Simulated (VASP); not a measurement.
Potential calculation, with input and output: NaCl

- system: NaCl (2 atoms in the cell)
- method: Kohn-Sham DFT of a periodic cell, PBE, VASP PAW PBE potentials, recommended, no spin polarisation (VASP 6.6.1)

The structure was built on a prototype by a generator; it need not be a known phase.

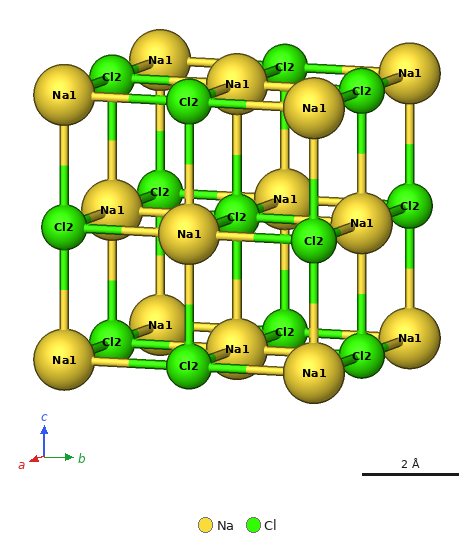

The input geometry (ball-and-stick view of the cell 4 times as large as that of the calculation, set on its symmetry axes, seen slightly off an axis; atoms are numbered from 1 in the order of the input).

### INCAR
```
  ALGO = Normal
  EDIFF = 1E-7
  ENCUT = 520
  GGA = PE
  ISIF = 2
  ISMEAR = 0
  LASPH = True
  LCHARG = True
  LREAL = False
  LVHAR = True
  LWAVE = False
  NELM = 100
  PREC = Accurate
  SIGMA = 0.02
```

### KPOINTS
```
k-points
0
Gamma
  8 8 8
```

### POSCAR
```
NaCl
1.0
    0.0000000000      2.8000000000      2.8000000000
    2.8000000000      0.0000000000      2.8000000000
    2.8000000000      2.8000000000      0.0000000000
Na Cl
1 1
Direct
    0.0000000000      0.0000000000      0.0000000000
    0.5000000000      0.5000000000      0.5000000000
```

Command:
```bash
cat potpaw_PBE.64/Na_pv/POTCAR potpaw_PBE.64/Cl/POTCAR > POTCAR
mpirun -np 1 vasp_std > vasp.out
```

### OSZICAR
```
N       E                     dE             d eps       ncg     rms          rms(c)
DAV:   1     0.993911947876E+02    0.99391E+02   -0.75147E+03   641   0.130E+03
DAV:   2     0.217979950663E+01   -0.97211E+02   -0.90921E+02   703   0.282E+02
DAV:   3    -0.676323987327E+01   -0.89430E+01   -0.88821E+01   778   0.857E+01
DAV:   4    -0.695875648996E+01   -0.19552E+00   -0.19535E+00   747   0.135E+01
DAV:   5    -0.696262120365E+01   -0.38647E-02   -0.38642E-02   844   0.190E+00    0.216E+00
DAV:   6    -0.677436660861E+01    0.18825E+00   -0.37717E-01   736   0.420E+00    0.163E+00
DAV:   7    -0.676276969287E+01    0.11597E-01   -0.91075E-02   770   0.207E+00    0.109E+00
DAV:   8    -0.676829336420E+01   -0.55237E-02   -0.93416E-03   653   0.106E+00    0.245E-01
DAV:   9    -0.676823508510E+01    0.58279E-04   -0.19004E-04   788   0.138E-01    0.127E-01
DAV:  10    -0.676837093597E+01   -0.13585E-03   -0.28346E-04   668   0.161E-01    0.452E-02
DAV:  11    -0.676836430117E+01    0.66348E-05   -0.17646E-05   758   0.453E-02    0.745E-03
DAV:  12    -0.676836476064E+01   -0.45946E-06   -0.13308E-06   674   0.136E-02    0.120E-03
DAV:  13    -0.676836515932E+01   -0.39868E-06   -0.24140E-07   695   0.383E-03    0.256E-03
DAV:  14    -0.676836499253E+01    0.16679E-06   -0.43208E-08   394   0.136E-03    0.301E-04
DAV:  15    -0.676836499475E+01   -0.22167E-08   -0.21575E-09   349   0.554E-04
   1 F= -.67683650E+01 E0= -.67683650E+01  d E =-.234151E-22
```

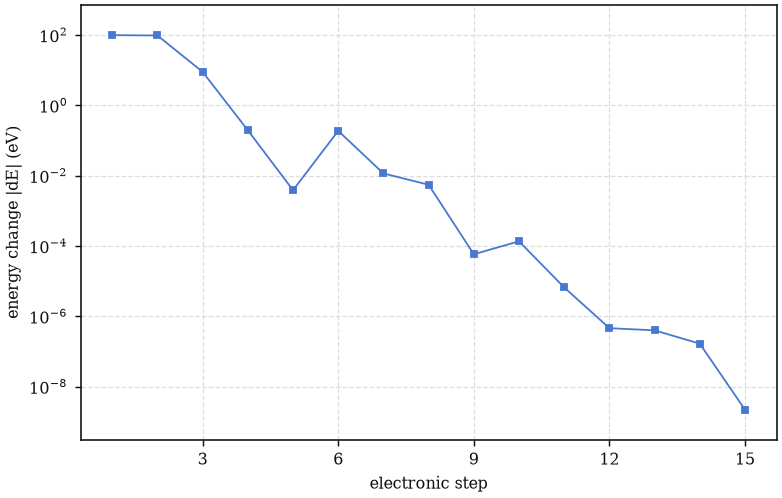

Convergence of the self-consistent field: energy change |dE| against the electronic step. It takes 15 electronic steps. The density is held fixed in the first few steps, and dE rises again when its update begins.

### Parts of OUTCAR
```
EDIFF = 1E-7
   ENCUT = 520
   GGA = PE
   ISIF = 2
   ISMEAR = 0
   LASPH = True
   LREAL = False
   NELM = 100
   PREC = Accurate

 ion  position               nearest neighbor table
   1  0.000  0.000  0.000-
   2  0.500  0.500  0.500-

  LATTYP: Found a face centered cubic cell.
 ALAT       =     5.6000000000

  Lattice vectors:

 A1 = (   0.0000000000,   2.8000000000,   2.8000000000)
 A2 = (   2.8000000000,   0.0000000000,   2.8000000000)
 A3 = (   2.8000000000,   2.8000000000,   0.0000000000)

Analysis of symmetry for initial positions (statically):
=====================================================================
 Subroutine PRICEL returns:
 Original cell was already a primitive cell.

 Routine SETGRP: Setting up the symmetry group for a
 face centered cubic supercell.

 Subroutine GETGRP returns: Found 48 space group operations
 (whereof 48 operations were pure point group operations)
 out of a pool of 48 trial point group operations.

The static configuration has the point symmetry O_h .

Analysis of symmetry for dynamics (positions and initial velocities):
=====================================================================
 Subroutine PRICEL returns:
 Original cell was already a primitive cell.

 Routine SETGRP: Setting up the symmetry group for a
 face centered cubic supercell.

 Subroutine GETGRP returns: Found 48 space group operations
 (whereof 48 operations were pure point group operations)
 out of a pool of 48 trial point group operations.

The dynamic configuration has the point symmetry O_h .

 Subroutine INISYM returns: Found 48 space group operations
 (whereof 48 operations are pure point group operations),
 and found     1 'primitive' translations

----------------------------------------------------------------------------------------

                                     Primitive cell

  volume of cell :      43.9040

  direct lattice vectors                    reciprocal lattice vectors
     0.000000000  2.800000000  2.800000000    -0.178571429  0.178571429  0.178571429
     2.800000000  0.000000000  2.800000000     0.178571429 -0.178571429  0.178571429
     2.800000000  2.800000000  0.000000000     0.178571429  0.178571429 -0.178571429

  length of vectors
     3.959797975  3.959797975  3.959797975     0.309294787  0.309294787  0.309294787

  position of ions in fractional coordinates (direct lattice)
     0.000000000  0.000000000  0.000000000
     0.500000000  0.500000000  0.500000000

  ion indices of the primitive-cell ions
   primitive index   ion index
                 1           1
                 2           2

----------------------------------------------------------------------------------------

 KPOINTS: k-points

Automatic generation of k-mesh.
 Grid dimensions read from file:
 generate k-points for:    8    8    8

 Generating k-lattice:

  Cartesian coordinates                     Fractional coordinates (reciprocal lattice)
    -0.022321429  0.022321429  0.022321429     0.125000000  0.000000000  0.000000000
     0.022321429 -0.022321429  0.022321429     0.000000000  0.125000000  0.000000000
     0.022321429  0.022321429 -0.022321429     0.000000000  0.000000000  0.125000000

  Length of vectors
     0.038661848  0.038661848  0.038661848

  Shift w.r.t. Gamma in fractional coordinates (k-lattice)
     0.000000000  0.000000000  0.000000000

 Subroutine IBZKPT returns following result:
 ===========================================

 Found     29 irreducible k-points:

 Following reciprocal coordinates:
            Coordinates               Weight
  0.000000  0.000000  0.000000      1.000000
  0.125000  0.000000  0.000000      8.000000
  0.250000  0.000000  0.000000      8.000000
  0.375000  0.000000  0.000000      8.000000
  0.500000  0.000000  0.000000      4.000000
  0.125000  0.125000  0.000000      6.000000
  0.250000  0.125000  0.000000     24.000000
  0.375000  0.125000  0.000000     24.000000
  0.500000  0.125000  0.000000     24.000000
 -0.375000  0.125000  0.000000     24.000000
 -0.250000  0.125000  0.000000     24.000000
 -0.125000  0.125000  0.000000     12.000000
  0.250000  0.250000  0.000000      6.000000
  0.375000  0.250000  0.000000     24.000000
  0.500000  0.250000  0.000000     24.000000
 -0.375000  0.250000  0.000000     24.000000
 -0.250000  0.250000  0.000000     12.000000
  0.375000  0.375000  0.000000      6.000000
  0.500000  0.375000  0.000000     24.000000
 -0.375000  0.375000  0.000000     12.000000
  0.500000  0.500000  0.000000      3.000000
  0.375000  0.250000  0.125000     24.000000
  0.500000  0.250000  0.125000     48.000000
 -0.375000  0.250000  0.125000     24.000000
 [... further k-points ...]
   k-points           NKPTS =     29   k-points in BZ     NKDIM =     29   number of bands    NBANDS=     11
   number of dos      NEDOS =    301   number of ions     NIONS =      2
   total plane-waves  NPLWV =  27000
   dimension x,y,z NGX =    30 NGY =   30 NGZ =   30
   dimension x,y,z NGXF=    60 NGYF=   60 NGZF=   60
   ions per type =               1   1
   NGX,Y,Z   is equivalent  to a cutoff of  12.60, 12.60, 12.60 a.u.
   NGXF,Y,Z  is equivalent  to a cutoff of  25.19, 25.19, 25.19 a.u.
 SYSTEM =  unknown system
   PREC   = accura    normal or accurate (medium, high low for compatibility)
   ISTART =      0    job   : 0-new  1-cont  2-samecut
   ICHARG =      2    charge: 1-file 2-atom 10-const
   ISPIN  =      1    spin polarized calculation?
   LNONCOLLINEAR =      F non collinear calculations
   LSORBIT =      F    spin-orbit coupling
   LASPH  =      T    aspherical Exc in radial PAW
   ENCUT  =  520.0 eV  38.22 Ry    6.18 a.u.   7.36  7.36  7.36*2*pi/ulx,y,z
   NELM   =    100;   NELMIN=  2; NELMDL= -5     # of ELM steps
   EDIFF  = 0.1E-06   stopping-criterion for ELM
   LREAL  =      F    real-space projection
   EDIFFG = 0.1E-05   stopping-criterion for IOM
   NSW    =      0    number of steps for IOM
   IBRION =     -1    ionic relax: 0-MD 1-quasi-New 2-CG
   NFREE  =      0    steps in history (QN), initial steepest desc. (CG)
   ISIF   =      2    stress and relaxation
   ISYM   =      2    0-nonsym 1-usesym 2-fastsym
   POTIM  = 0.5000    time-step for ionic-motion
   TEBEG  =    0.0;   TEEND  =   0.0 temperature during run
   PSTRESS=    0.0 pullay stress
   NELECT =      14.0000    total number of electrons
   NUPDOWN=      -1.0000    fix difference up-down
   EMIN   =  10.00;   EMAX   =-10.00  energy-range for DOS
   EFERMI =   0.00;   METHOD = LEGACY
   ISMEAR =     0;   SIGMA  =   0.02  broadening in eV -4-tet -1-fermi 0-gaus
   EFERMI_NEDOS =   21; number of points for ismear=-14 and -15
   IALGO  =     38    algorithm
   IMIX   =      4    mixing-type and parameters
     AMIX     =   0.40;   BMIX     =  1.00
     AMIX_MAG =   1.60;   BMIX_MAG =  1.00
  volume/ion in A,a.u.               =      21.95       148.14
  Fermi-wavevector in a.u.,A,eV,Ry     =   1.118449  2.113562 17.019908  1.250928
  Thomas-Fermi vector in A             =   2.255080
   LORBIT       =      0    0 simple, 1 ext, 2 COOP (PROOUT), +10 PAW based schemes
   GGA     = PE    functional components
   LHFCALC =     F    Hartree Fock is set to
   AEXX    =    0.0000 exact exchange contribution
   IVDW    =     0    specifies the selected vdW correction
   LEPSILON=     F    determine dielectric tensor
   LRPA    =     F    only Hartree local field effects (RPA)
 non-spin polarized calculation
 Gauss-broadening in eV      SIGMA  =   0.02
  energy-cutoff  :      520.00
  volume of cell :       43.90
 maximum number of plane-waves:      1243
 NGX is ok and might be reduce to    30
   NGX = 15   NGY = 15   NGZ = 15

 number of electron      14.0000004 magnetization

 Free energy of the ion-electron system (eV)
  ---------------------------------------------------
  ext. energy  EPLUGINS =         0.00000000
  ---------------------------------------------------
  free energy    TOTEN  =        -6.76836499 eV

  energy without entropy =       -6.76836499  energy(sigma->0) =       -6.76836499

 E-fermi :  -0.4762     XC(G=0):  -8.2577     alpha+bet : -8.2609

 val. band max:       -0.6065960642   @ k =   0.0000   0.0000   0.0000
 cond. band min:       4.5846406688   @ k =   0.0000   0.0000   0.0000
 fundamental gap:      5.1912367330
 Fermi energy:        -0.4762358148

 k-point     1 :       0.0000    0.0000    0.0000
  band No.  band energies     occupation
      1     -21.3841      2.00000
      2     -21.3841      2.00000
      3     -21.3841      2.00000
      4     -13.3143      2.00000
      5      -0.6066      2.00000
      6      -0.6066      2.00000
      7      -0.6066      2.00000
      8       4.5846      0.00000
      9      10.5356      0.00000
     10      10.5356      0.00000
     11      10.5356      0.00000

 k-point     2 :       0.1250    0.0000    0.0000
  band No.  band energies     occupation
      1     -21.3889      2.00000
      2     -21.3845      2.00000
      3     -21.3844      2.00000
      4     -13.2643      2.00000
      5      -0.9871      2.00000
      6      -0.6491      2.00000
      7      -0.6491      2.00000
      8       5.0891      0.00000
      9       9.9975      0.00000
     10      10.7333      0.00000
     11      10.7333      0.00000

 k-point     3 :       0.2500    0.0000    0.0000
  band No.  band energies     occupation
      1     -21.4004      2.00000
      2     -21.3853      2.00000
      3     -21.3853      2.00000
      4     -13.1401      2.00000
      5      -1.7387      2.00000
      6      -0.7485      2.00000
      7      -0.7485      2.00000
      8       6.0666      0.00000
      9       9.4610      0.00000
     10      10.8356      0.00000
     11      10.8356      0.00000

 k-point     4 :       0.3750    0.0000    0.0000
  band No.  band energies     occupation
      1     -21.4117      2.00000
      2     -21.3861      2.00000
      3     -21.3861      2.00000
      4     -13.0105      2.00000
      5      -2.3604      2.00000
      6      -0.8437      2.00000
      7      -0.8437      2.00000
      8       6.6219      0.00000
      9       9.7687      0.00000
     10      10.5554      0.00000
     11      10.5554      0.00000

 k-point     5 :       0.5000    0.0000    0.0000
  band No.  band energies     occupation
      1     -21.4164      2.00000
      2     -21.3864      2.00000
      3     -21.3864      2.00000
      4     -12.9550      2.00000
      5      -2.5947      2.00000
      6      -0.8819      2.00000
      7      -0.8819      2.00000
      8       6.7055      0.00000
      9      10.1943      0.00000
     10      10.4186      0.00000
     11      10.4186      0.00000

 [... the levels of 18 k-points are left out ...]

 k-point    24 :      -0.3750    0.2500    0.1250
  band No.  band energies     occupation
      1     -21.4100      2.00000
      2     -21.3930      2.00000
      3     -21.3888      2.00000
      4     -12.9218      2.00000
      5      -2.3127      2.00000
      6      -1.3967      2.00000
      7      -1.0341      2.00000
      8       7.7792      0.00000
      9       9.0274      0.00000
     10       9.7446      0.00000
     11      11.2055      0.00000

 [... further k-points ...]

------------------------ aborting loop because EDIFF is reached ----------------------------------------

  FORCE on cell =-STRESS in cart. coord.  units (eV):
  Direction    XX          YY          ZZ          XY          YZ          ZX
  --------------------------------------------------------------------------------------
  -------------------------------------------------------------------------------------
  Total        0.3630777      0.3630777      0.3630777     -0.0000000      0.0000000     -0.0000000
  in kB       13.2497017     13.2497017     13.2497017     -0.0000000      0.0000000     -0.0000000
  external PRESSURE =      13.2497017 kB  Pullay stress =       0.0000000 kB

 VOLUME and BASIS-vectors are now :
 -----------------------------------------------------------------------------
  energy-cutoff  :      520.00
  volume of cell :       43.90
      direct lattice vectors                 reciprocal lattice vectors
     0.000000000  2.800000000  2.800000000    -0.178571429  0.178571429  0.178571429
     2.800000000  0.000000000  2.800000000     0.178571429 -0.178571429  0.178571429
     2.800000000  2.800000000  0.000000000     0.178571429  0.178571429 -0.178571429

 POSITION                                       TOTAL-FORCE (eV/Angst)
 -----------------------------------------------------------------------------------
      0.00000      0.00000      0.00000         0.000000      0.000000     -0.000000
      2.80000      2.80000      2.80000         0.000000      0.000000      0.000000
 -----------------------------------------------------------------------------------
    total drift:                               -0.000000      0.000000      0.000000

  FREE ENERGIE OF THE ION-ELECTRON SYSTEM (eV)
  ---------------------------------------------------
  free  energy   TOTEN  =        -6.7683649948 eV

  energy  without entropy=       -6.7683649948  energy(sigma->0) =       -6.76836499
```

### CONTCAR
```
NaCl
   1.00000000000000
     0.0000000000000000    2.7999999999999998    2.7999999999999998
     2.7999999999999998    0.0000000000000000    2.7999999999999998
     2.7999999999999998    2.7999999999999998    0.0000000000000000
  Na              Cl
     1     1
Direct
     0.0000000000000000    0.0000000000000000    0.0000000000000000
     0.5000000000000000    0.5000000000000000    0.5000000000000000

  0.00000000E+00  0.00000000E+00  0.00000000E+00
  0.00000000E+00  0.00000000E+00  0.00000000E+00
```

### Summary

```csv
quantity,value
outcome,converged
space group (tolerance 0.01 Å),Fm-3m (225)
electrons treated,14
free energy,−6.7684 eV
Fermi energy of the self-consistent step,−0.476 eV
gap on the k-point mesh,5.19 eV
pressure,1.32 GPa
largest force (length of the vector),under 0.001 eV/Å
hardware,"1 thread of Intel Xeon @ 2.50GHz (Skylake/Cascade Lake), 128 GiB of memory available, shared host"
wall time,15 s
peak memory,0.16 GiB
```
